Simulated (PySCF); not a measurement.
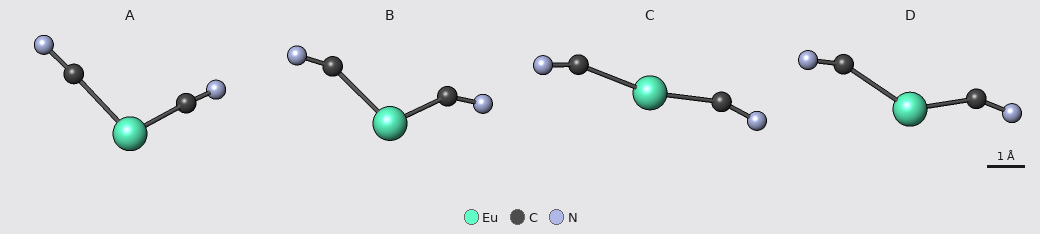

4 geometries from one relaxation of EuC₂N₂ (charge +1), in shuffled order. The picture is a ball-and-stick view, seen at a tilt.

The start is a saddle point found before, displaced along its imaginary mode.

Level of theory: RKS r2SCAN, Eu lcecp-1-SVP with ECP52, C def2-SVP, N def2-SVP; non-relativistic Hamiltonian with scalar-relativistic core potentials; density fitting (PySCF 2.14.0). (symmetry kept (C2v))

Order the frames from highest to lowest energy.

C, D, B, A. They are steps 0, 4, 11, 27, at +0.755 eV, +0.245 eV, +0.060 eV relative to the last. The Eu atom moves most after the best rigid fit: 1.20 Å. By element the largest moves are Eu 1.20 Å, N 1.03 Å, C 0.53 Å. Among the contacts that change: C–Eu 2.389 → 2.291 Å, C–N 1.210 → 1.174 Å. Bond angles that change, for instance: C–Eu–C 166.4° → 109.0°, Eu–C–N 159.5° → 176.9°. Over 27 geometry steps the energy falls by 0.755 eV. Largest force component: 3.5 eV/Å at the start, 0.0043 eV/Å at the end. The forces were under the threshold at step 24 (counted from 0), but the run went on from there. Cost: 2 min on 2 threads of Arm Neoverse V1 (shared host), peak memory 0.86 GiB.
